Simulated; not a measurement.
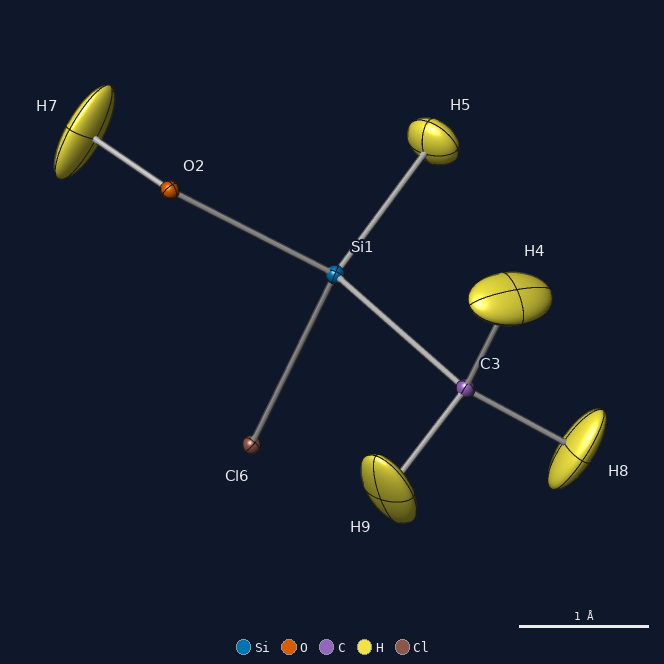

Displacement ellipsoids at the 50 % level, from the internal vibrations of the free molecule (harmonic, no overall translation or rotation; no half-axis is drawn under 0.075 Å). Vibrations computed with RKS PBE0-D4/def2-TZVP. Temperature: 100 K.

Give the displacement parameters, one line for each set of equivalent atoms.

```
atom  U_eq (Å²)   rms amplitudes (Å)
 Si1    0.00090  0.027, 0.029, 0.033
  O2     0.0016  0.028, 0.041, 0.050
  C3     0.0019  0.027, 0.043, 0.057
  H4     0.0296  0.088, 0.151, 0.242
  H5     0.0168  0.091, 0.143, 0.148
 Cl6    0.00055  0.012, 0.026, 0.029
  H7     0.0342  0.075, 0.152, 0.272
  H8     0.0294  0.082, 0.151, 0.243
  H9     0.0304  0.075, 0.153, 0.249
```

Run time: the PBE0-D4/def2-TZVP vibrational analysis behind this (9 atoms in its input) took 78 s (wall time) on 4 threads of Arm Neoverse V2. The host was shared with other jobs. The program was a development build.
